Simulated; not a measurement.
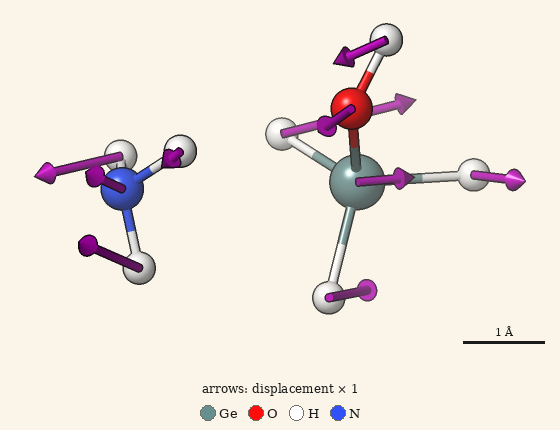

This is a relaxation of GeNH₇O. The starting structure is drawn; purple arrows show the displacements, at their true length. The two geometries are superimposed by the best rigid fit.

A ball-and-stick model, seen from a free direction.

The run was meant to prepare an end point of a later path (reaction) calculation, from a guessed geometry; whether the relaxed structure still is that end point isn't judged here.

Method: RKS PBE0-D4/def2-SVPD. Set-up: no spin polarisation; force threshold 0.03 eV/Å; at most 50 steps.

Question: Which element moves most?

Answer: Hydrogen: up to 1.83 Å, against 0.92 Å for oxygen.

Question: Describe the change and its energy.

Answer: After 32 accepted moves (37 points after the start) the energy has fallen by 0.112 eV. The largest force component goes from 0.64 to 0.022 eV/Å. The line search rejected the trial steps at points 6, 7, 15, 21, 27 of the run, counted from 0. The forces were under the threshold at step 19 (counted from 0), but the run went on from there. An H atom moves most after the best rigid fit: 1.83 Å. By element the largest moves are H 1.83 Å, O 0.92 Å, N 0.86 Å, Ge 0.85 Å. Near-neighbour distances that change, for instance: H–N 1.034 → 1.020 Å, Ge–O 1.783 → 1.797 Å, Ge–H 1.545 → 1.539 Å. Among the angles between lasting bonds that change: H–N–H 109.4° → 106.7°, O–Ge–H 106.1° → 103.6°, O–Ge–H 107.0° → 109.3°. Cost: 76 s on 4 threads of Intel(R) Xeon(R) CPU @ 2.60GHz (Ice Lake), on a shared host, peak memory 0.41 GiB.

Limits of the set-up: the start holds two separate molecules, 2.2 Å apart at their closest, whose relative position is a soft coordinate.
